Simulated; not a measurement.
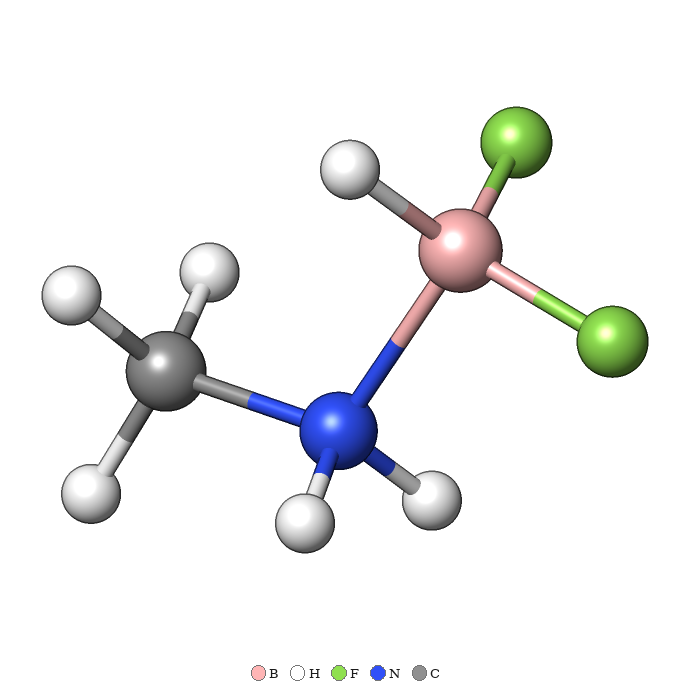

Harmonic vibrations computed with RKS PBE0-D4/def2-TZVP at a stationary point of the same level.

**Minimum or transition state?**

A minimum: no imaginary frequency, and the lowest mode lies at 86 cm⁻¹.

**How many vibrational modes are there, and where do they lie?**

27 modes: 86, 189, 207, 353, 392, 503, 646, 797, 1001, 1032, 1046, 1056, 1096, 1158, 1232, 1295, 1344, 1452, 1497, 1503, 1639, 2474, 3079, 3163, 3182, 3487, 3564 cm⁻¹.

Run time: the PBE0-D4/def2-TZVP vibrational analysis behind this (11 atoms in its input) took 2.1 min of wall time on 4 threads of Arm Neoverse V1. The host was shared, and the program was a development build.
